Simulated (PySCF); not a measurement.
# Run report: C3H6ClFSi, geometry relaxation

System: C3H6ClFSi, SMILES C=C(F)[SiH2]CCl.
Method: PBE0-D3(BJ)/def2-SVP geometry optimisation, gas phase (PySCF 2.14.0).

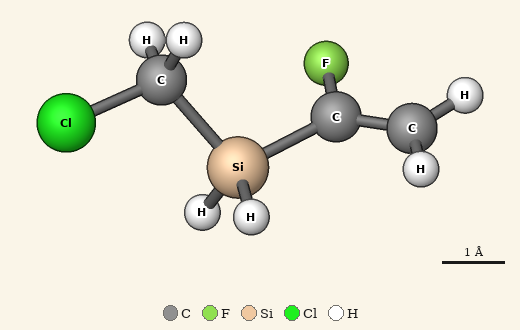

**Figure 1.** The structure as given in the input (ball-and-stick view, seen at a tilt).

**Input file**
```
{"job": {"xc": "PBE0", "basis": "def2-SVP", "d3": "d3bj", "grid": 1, "shake": 0.01, "kind": "geom"}, "charge": 0, "multiplicity": 1}
C      2.287180     0.529340     0.129030
C      1.008100     0.692270    -0.273430
F      0.540840     1.954290    -0.530440
Si    -0.270490    -0.635270    -0.571790
C     -1.794970    -0.192560     0.532920
Cl    -3.058440    -1.429630     0.337600
H      2.666270    -0.425830     0.328680
H      2.943450     1.401210     0.247730
H     -0.733100    -0.590830    -1.947230
H      0.247910    -1.930990    -0.156440
H     -2.257410     0.761950     0.284390
H     -1.539660    -0.162230     1.609950
```

The first line tells a small driver script what to run in PySCF; the rest is the geometry in Å.

Run as:
```bash
OMP_NUM_THREADS=1 python <driver script> task.json out
```

**The program's output**
```
step   0  E = -966.52630936  max force = 0.039662
step   1  E = -966.53043107  max force = 0.007409
step   2  E = -966.53075326  max force = 0.002126
step   3  E = -966.53083421  max force = 0.001811
step   4  E = -966.53088727  max force = 0.002757
step   5  E = -966.53092554  max force = 0.000554
step   6  E = -966.53094181  max force = 0.000428
step   7  E = -966.53096180  max force = 0.001073
step   8  E = -966.53097031  max force = 0.000704
step   9  E = -966.53097460  max force = 0.000312
optimisation converged
```

**Trajectory as extended XYZ (Å, eV, eV/Å), 10 frames, from step=0 to step=9**
```
12
Properties=species:S:1:pos:R:3:forces:R:3 step=0 energy=-26300.52050
C     2.2872    0.5293    0.1290   -1.6032   2.0395  -0.6445
C     1.0081    0.6923   -0.2734    1.1085   0.6598   0.1013
F     0.5408    1.9543   -0.5304    0.2967  -0.7582   0.1741
Si   -0.2705   -0.6353   -0.5718   -1.0308   0.7648   1.0406
C    -1.7950   -0.1926    0.5329    0.5789  -0.3203   0.2067
Cl   -3.0584   -1.4296    0.3376   -0.2028  -0.3247  -0.1051
H     2.6663   -0.4258    0.3287    0.6126  -1.6666   0.3357
H     2.9434    1.4012    0.2477   -0.0720  -0.1158   0.0087
H    -0.7331   -0.5908   -1.9472   -0.1343  -0.0922  -0.7456
H     0.2479   -1.9310   -0.1564    0.2861  -0.5678   0.0844
H    -2.2574    0.7620    0.2844    0.0720   0.3747  -0.1925
H    -1.5397   -0.1622    1.6099    0.0884   0.0067  -0.2639
12
Properties=species:S:1:pos:R:3:forces:R:3 step=1 energy=-26300.63266
C     2.3089    0.5317   -0.2005    0.0689  -0.3810   0.2733
C     0.9934    0.7180   -0.3039    0.0296   0.0434  -0.0231
F     0.5076    1.9740   -0.3761   -0.0171   0.0965  -0.0531
Si   -0.3578   -0.5895   -0.4564    0.0178  -0.1027  -0.0196
C    -1.7787   -0.2015    0.7309   -0.0817   0.0400  -0.1241
Cl   -3.0454   -1.4618    0.5474    0.0800   0.0674   0.0156
H     2.7119   -0.4848   -0.0811   -0.1212   0.2654  -0.1567
H     3.0055    1.3730   -0.1656   -0.0064   0.0535  -0.0235
H    -0.8774   -0.5752   -1.8559   -0.0349  -0.0034   0.0565
H     0.2326   -1.9167   -0.1299    0.0102  -0.0183  -0.0114
H    -2.2356    0.7741    0.5027    0.0319  -0.0407   0.0232
H    -1.4558   -0.1898    1.7803    0.0229  -0.0200   0.0429
12
Properties=species:S:1:pos:R:3:forces:R:3 step=2 energy=-26300.64143
C     2.3002    0.5282   -0.1765    0.0414  -0.0136   0.0668
C     0.9879    0.7194   -0.2990   -0.0564   0.0103  -0.1093
F     0.4987    1.9756   -0.3809    0.0463  -0.0075   0.0457
Si   -0.3550   -0.5970   -0.4612    0.0281  -0.0431  -0.0119
C    -1.7697   -0.1961    0.7239   -0.0297  -0.0010   0.0011
Cl   -3.0388   -1.4500    0.5513    0.0051   0.0126   0.0056
H     2.7041   -0.4848   -0.1164   -0.0374   0.0281   0.0116
H     2.9949    1.3719   -0.1316   -0.0071   0.0098  -0.0105
H    -0.8857   -0.5869   -1.8542   -0.0209  -0.0055   0.0063
H     0.2352   -1.9248   -0.1321    0.0091   0.0070  -0.0118
H    -2.2209    0.7804    0.4955    0.0149   0.0057   0.0070
H    -1.4416   -0.1844    1.7732    0.0067  -0.0029  -0.0007
12
Properties=species:S:1:pos:R:3:forces:R:3 step=3 energy=-26300.64363
C     2.2932    0.5299   -0.1613    0.0060  -0.0065  -0.0011
C     0.9831    0.7161   -0.3100   -0.0022   0.0931  -0.0364
F     0.5023    1.9760   -0.3837   -0.0399  -0.0302  -0.0040
Si   -0.3568   -0.6040   -0.4758    0.0085   0.0107   0.0042
C    -1.7599   -0.1947    0.7202    0.0034  -0.0224   0.0320
Cl   -3.0383   -1.4389    0.5626   -0.0179  -0.0027   0.0006
H     2.6908   -0.4821   -0.0990    0.0485  -0.0616   0.0142
H     2.9856    1.3757   -0.1108   -0.0193  -0.0119   0.0197
H    -0.9025   -0.5948   -1.8624   -0.0053  -0.0015  -0.0071
H     0.2360   -1.9318   -0.1511    0.0115   0.0131  -0.0093
H    -2.2044    0.7855    0.4969    0.0055   0.0184  -0.0017
H    -1.4199   -0.1852    1.7662    0.0012   0.0014  -0.0111
12
Properties=species:S:1:pos:R:3:forces:R:3 step=4 energy=-26300.64507
C     2.2835    0.5244   -0.1459   -0.0389   0.1418  -0.0266
C     0.9776    0.7175   -0.3265   -0.0328  -0.0372   0.0294
F     0.4894    1.9743   -0.3970    0.0497  -0.0326  -0.0322
Si   -0.3579   -0.6066   -0.4941   -0.0205   0.0303   0.0111
C    -1.7472   -0.1926    0.7179    0.0216  -0.0315   0.0239
Cl   -3.0372   -1.4260    0.5778   -0.0204  -0.0033  -0.0009
H     2.6820   -0.4862   -0.0730    0.0237  -0.0768  -0.0072
H     2.9723    1.3714   -0.0770    0.0117  -0.0078   0.0292
H    -0.9190   -0.5990   -1.8747    0.0019   0.0022  -0.0082
H     0.2428   -1.9319   -0.1762    0.0068   0.0023  -0.0050
H    -2.1848    0.7923    0.5014   -0.0010   0.0138  -0.0055
H    -1.3923   -0.1858    1.7590   -0.0018  -0.0010  -0.0080
12
Properties=species:S:1:pos:R:3:forces:R:3 step=5 energy=-26300.64611
C     2.2799    0.5244   -0.1384   -0.0275   0.0285   0.0025
C     0.9758    0.7154   -0.3350    0.0200  -0.0228   0.0163
F     0.4936    1.9729   -0.4155   -0.0050   0.0060  -0.0160
Si   -0.3608   -0.6072   -0.5027   -0.0197   0.0210   0.0012
C    -1.7426   -0.1936    0.7190    0.0123  -0.0173  -0.0002
Cl   -3.0424   -1.4179    0.5847   -0.0011   0.0060  -0.0020
H     2.6786   -0.4879   -0.0635    0.0053  -0.0128   0.0019
H     2.9659    1.3718   -0.0504    0.0124  -0.0052  -0.0019
H    -0.9269   -0.5986   -1.8816    0.0005   0.0053   0.0014
H     0.2436   -1.9319   -0.1897    0.0037  -0.0041  -0.0030
H    -2.1749    0.7952    0.5076   -0.0002   0.0011  -0.0011
H    -1.3804   -0.1909    1.7572   -0.0010  -0.0055   0.0010
12
Properties=species:S:1:pos:R:3:forces:R:3 step=6 energy=-26300.64656
C     2.2772    0.5244   -0.1306   -0.0074  -0.0220   0.0102
C     0.9752    0.7160   -0.3392    0.0128  -0.0101   0.0034
F     0.4956    1.9734   -0.4342   -0.0095   0.0182  -0.0085
Si   -0.3626   -0.6050   -0.5079   -0.0017   0.0011   0.0009
C    -1.7392   -0.1961    0.7204   -0.0025  -0.0012  -0.0049
Cl   -3.0453   -1.4132    0.5841    0.0037   0.0030  -0.0027
H     2.6711   -0.4901   -0.0461    0.0002   0.0203   0.0022
H     2.9663    1.3692   -0.0412    0.0040  -0.0048  -0.0068
H    -0.9315   -0.5920   -1.8857   -0.0013   0.0078   0.0039
H     0.2436   -1.9304   -0.2009    0.0005  -0.0030  -0.0039
H    -2.1681    0.7958    0.5157    0.0017  -0.0030   0.0042
H    -1.3731   -0.2004    1.7573   -0.0005  -0.0062   0.0021
12
Properties=species:S:1:pos:R:3:forces:R:3 step=7 energy=-26300.64710
C     2.2716    0.5240   -0.1130    0.0280  -0.0552   0.0162
C     0.9745    0.7171   -0.3478    0.0043   0.0074  -0.0124
F     0.5032    1.9751   -0.4753   -0.0143   0.0150  -0.0012
Si   -0.3666   -0.6003   -0.5186    0.0218  -0.0209   0.0051
C    -1.7330   -0.2028    0.7238   -0.0150   0.0179  -0.0067
Cl   -3.0518   -1.4046    0.5781    0.0062  -0.0047  -0.0045
H     2.6618   -0.4902   -0.0030   -0.0207   0.0337  -0.0032
H     2.9645    1.3659   -0.0270   -0.0050   0.0066  -0.0060
H    -0.9422   -0.5738   -1.8931   -0.0040   0.0095   0.0037
H     0.2414   -1.9289   -0.2270   -0.0036   0.0021  -0.0034
H    -2.1542    0.7961    0.5369    0.0023  -0.0051   0.0091
H    -1.3598   -0.2260    1.7578    0.0000  -0.0062   0.0032
12
Properties=species:S:1:pos:R:3:forces:R:3 step=8 energy=-26300.64733
C     2.2669    0.5257   -0.0988    0.0165  -0.0362   0.0106
C     0.9742    0.7210   -0.3552   -0.0149   0.0227  -0.0194
F     0.5072    1.9780   -0.5100    0.0055  -0.0003   0.0048
Si   -0.3675   -0.5955   -0.5261    0.0179  -0.0199   0.0054
C    -1.7279   -0.2097    0.7269   -0.0069   0.0188  -0.0025
Cl   -3.0529   -1.4028    0.5694    0.0037  -0.0081  -0.0048
H     2.6464   -0.4895    0.0317   -0.0015   0.0199  -0.0013
H     2.9651    1.3637   -0.0163   -0.0104   0.0043  -0.0032
H    -0.9496   -0.5565   -1.8972   -0.0049   0.0061   0.0014
H     0.2424   -1.9262   -0.2481   -0.0039   0.0023  -0.0006
H    -2.1446    0.7939    0.5568   -0.0001  -0.0044   0.0072
H    -1.3502   -0.2504    1.7588   -0.0011  -0.0053   0.0023
12
Properties=species:S:1:pos:R:3:forces:R:3 step=9 energy=-26300.64745
C     2.2632    0.5286   -0.0888    0.0116  -0.0068   0.0049
C     0.9739    0.7243   -0.3619   -0.0099   0.0160  -0.0131
F     0.5124    1.9807   -0.5367    0.0055  -0.0097   0.0042
Si   -0.3683   -0.5919   -0.5313    0.0075  -0.0075   0.0009
C    -1.7245   -0.2170    0.7299    0.0042   0.0127   0.0040
Cl   -3.0517   -1.4058    0.5600   -0.0004  -0.0085  -0.0037
H     2.6409   -0.4844    0.0586   -0.0034   0.0005  -0.0026
H     2.9614    1.3670   -0.0098   -0.0060   0.0060   0.0002
H    -0.9572   -0.5423   -1.8990   -0.0033   0.0014   0.0002
H     0.2424   -1.9244   -0.2642   -0.0010   0.0019   0.0014
H    -2.1393    0.7897    0.5748   -0.0027  -0.0030   0.0035
H    -1.3441   -0.2728    1.7603   -0.0021  -0.0031   0.0002
```

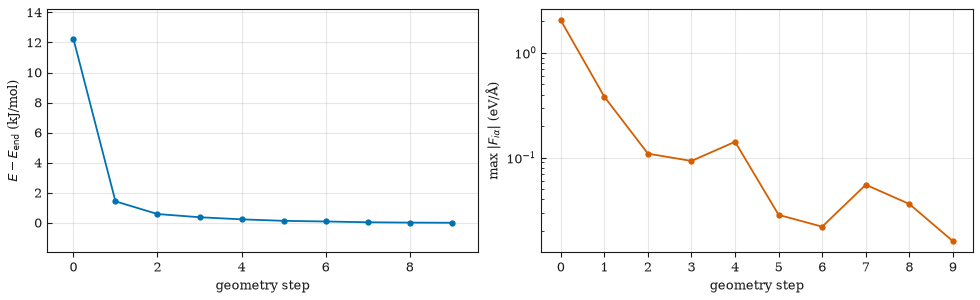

**Figure 2.** Progress of the relaxation, step by step (steps are counted from 0).

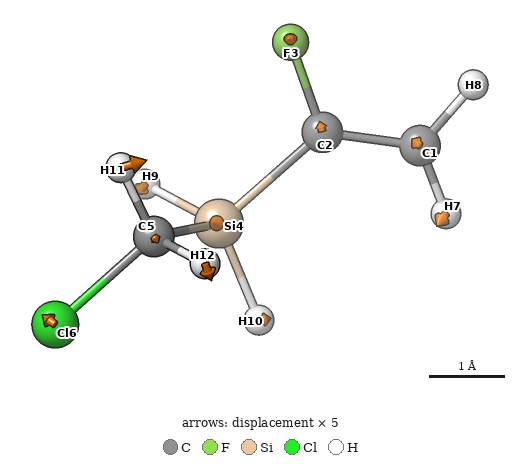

**Figure 3.** The starting structure with the displacements as orange arrows, magnified 5 times (ball-and-stick view, seen at a tilt). The two geometries are laid on each other by the best rigid fit. The largest move after the best rigid fit is that of H11, 0.076 Å. Largest moves by element: H 0.076 Å, Cl 0.051 Å, Si 0.048 Å, F 0.038 Å, C 0.037 Å. Among the contacts that change: Si4–C5 1.934 → 1.890 Å, C1–H7 1.047 → 1.091 Å, Si4–H9 1.452 → 1.490 Å, Si4–H10 1.456 → 1.490 Å. Among the angles that change: H9–Si4–H10 114.3° → 110.9°, Si4–C5–H11 113.9° → 111.0°, C5–Si4–H9 106.4° → 108.8°. After 9 geometry steps the energy has fallen by 12.2 kJ/mol. Largest force component: 2 eV/Å at the start, 0.016 eV/Å at the end. (Atoms are counted from 1 in the order of the input.)

**Summary**

```json
{"quantity": "outcome", "value": "converged"}
{"quantity": "total energy", "value": "−966.530975 hartree"}
{"quantity": "dipole moment", "value": "1.70 D"}
{"quantity": "point group", "value": "C1"}
{"quantity": "hardware", "value": "1 CPU thread, shared host"}
{"quantity": "wall time", "value": "61 s"}
{"quantity": "peak memory", "value": "0.51 GiB"}
```

Hardware: one thread of Arm Neoverse V1. The machine was shared with other jobs.
